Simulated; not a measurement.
# Al₂H (doublet): trial inputs and their diagnosis at distance Al1–H3 = 3.588 Å

2 inputs are run for Al₂H (doublet) as typed; the log has to tell whether the result can be used and what must change.

The runs use an electronic-structure code, Gaussian basis; the settings change from run to run.

### 1 What is computed

The geometry derives from a PBE0/def2-TZVP stationary point (not a proven minimum). One bond is set to the value named and the two fragments are kept rigid.

3 atoms, charge 0, spin multiplicity 2.

Atoms are counted from 1 here; the program's logs count them from 0.

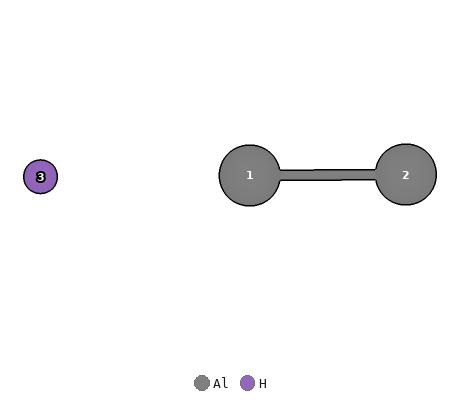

The structure; aluminium grey, hydrogen purple; atoms are numbered from 1 in the order of the file.

### 2 Input 1

The input, in.yaml:

```yaml
crystal:
  periodic: [false, false, false]
  atoms:
    - {symbol: Al, position_ang: [0.000000, 0.000000, -0.303687]}
    - {symbol: Al, position_ang: [0.000000, 0.000000, -2.980625]}
    - {symbol: H, position_ang: [0.000000, 0.000000, 3.284313]}
basis:
  gaussian: {orbitals: def2-mTZVP}
magnetization: {spin_polarized: false, initial_magnetization: 1}
correlation: {method: fic_mrcisd_q, electrons: all}
```

Started as:

```
$ dft run in.yaml --threads 1 --pin off --events-out ev --progress --plain --max-ram 2393MiB
```

Standard output:

```text
Error: this correlation method needs an active space: name one as the reference
```

It took 0.03 s on 1 thread of Arm Neoverse V1, shared host.

What is wrong: The run was refused. This method needs an active space and has none. Fix: add an active_space block.

### 3 Input 2

The input, in.yaml:

```yaml
crystal:
  periodic: [false, false, false]
  atoms:
    - {symbol: Al, position_ang: [0.000000, 0.000000, -0.303687]}
    - {symbol: Al, position_ang: [0.000000, 0.000000, -2.980625]}
    - {symbol: H, position_ang: [0.000000, 0.000000, 3.284313]}
basis:
  gaussian: {orbitals: STO-3G}
magnetization: {spin_polarized: false, initial_magnetization: 2}
correlation: {active_space: {window: {electrons: 5, orbitals: 6}, fixed_orbitals: true}}
accuracy: high
scf: {lower_state_search: off}
output: {forces: true}
```

Launched as before.

Standard output:

```text
Error: a molecule whose nuclei and cores have a total charge of 27 cannot have a net charge of 0 together with 2 unpaired electrons
```

It took 0.03 s on 1 thread of Arm Neoverse V1, shared host.

**Diagnosis.** The run was refused. The number of unpaired electrons doesn't fit the electron count. Fix: make charge and initial_magnetization agree.

### 4 Summary

```
input                      level    ended                                                            cause    time
    1  'fic_mrcisd_q'/def2-mTZVP  refused                   this method needs an active space and has none  0.03 s
    2          CASCI(5,6)/STO-3G  refused  the number of unpaired electrons doesn't fit the electron count  0.03 s
```

2 refused.
